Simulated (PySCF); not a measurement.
## Electronic structure of C5H10O2Si in real space

Input file:

```
{"job": {"kind": "nmr", "xc": "PBE0", "basis": "pcSseg-1"}, "charge": 0, "multiplicity": 1}
C      1.932101     1.659533     1.966947
C      0.764415     1.148393     2.304937
C     -0.081032     0.290582     1.414550
O      0.544576     0.055336     0.179735
Si     0.062087    -0.698549    -1.161211
C     -1.269155     0.237258    -2.151772
C     -0.688286    -2.427777    -0.753075
O     -1.035362    -2.740713     0.361052
H      2.503311     2.271783     2.642866
H      2.356592     1.474497     0.995274
H      0.328421     1.326790     3.278619
H     -1.050343     0.783524     1.257685
H     -0.277605    -0.669760     1.907897
H      1.336628    -0.851204    -1.850734
H     -0.961094     1.266355    -2.317930
H     -2.226288     0.262584    -1.633894
H     -1.438110    -0.213880    -3.124822
H     -0.809616    -3.168433    -1.574435
```

Launched as:

```sh
OMP_NUM_THREADS=1 python probes_run.py task.json out
```

Geometry: GFN2-xTB.

The calculation used PBE0/pcSseg-1, SCF density, gas phase, non-relativistic (PySCF).

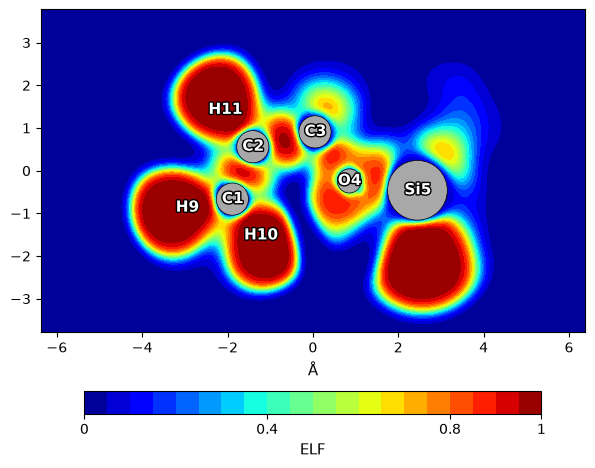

Figure 1. Electron localisation function on the plane of atoms H9, C1 and H10. Grey discs cover the atomic cores.

> Describe what can be read from this map.

- The section cuts through C, O, Si and H sites.
- C–C (1.32 Å): the ELF peaks at about 0.90 between the atoms; a multiple bond.
- Si–O (1.61 Å): the ELF peaks at about 0.85 between the atoms, as expected for a polar covalent bond.
- C–H (1.08 Å): the ELF climbs to about 1 towards the hydrogen, as it does in any bond to H; an ordinary covalent bond to hydrogen.
- C–C (1.50 Å): the ELF peaks at about 0.95 between the atoms, as expected for localised, covalent bonding.
- The ELF also peaks beside O4, away from the bonds: lone-pair regions.

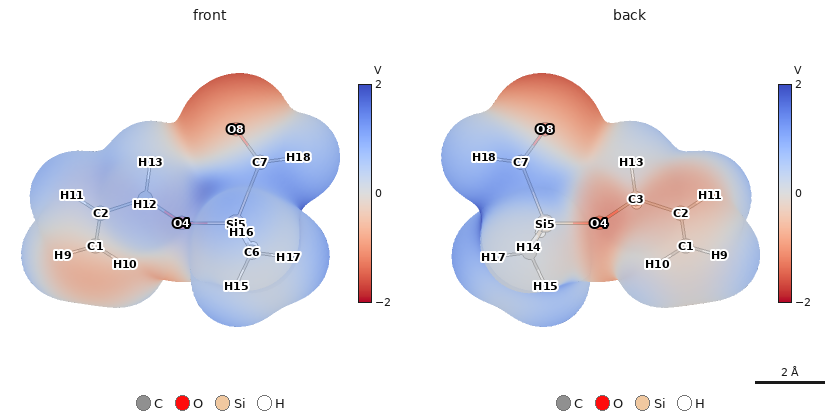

Figure 2. The molecular electrostatic potential painted on the density surface at 0.002 e/bohr³, seen from the front and from behind; the colour scale runs from red (negative) to blue (positive).

> Describe the electrostatic potential map.

The most negative region (about −1.5 V, or −35 kcal/mol for a unit charge) lies over O8, the most positive (about +1.8 V, or +42 kcal/mol for a unit charge) over Si5. O8 is a likely acceptor of a hydrogen bond.

Timing: the PBE0/pcSseg-1 NMR shielding run behind this (18 atoms in its input) took 77 s of wall time on one thread of Arm Neoverse N1, with a peak memory of 0.86 GiB. The host was shared with other jobs.
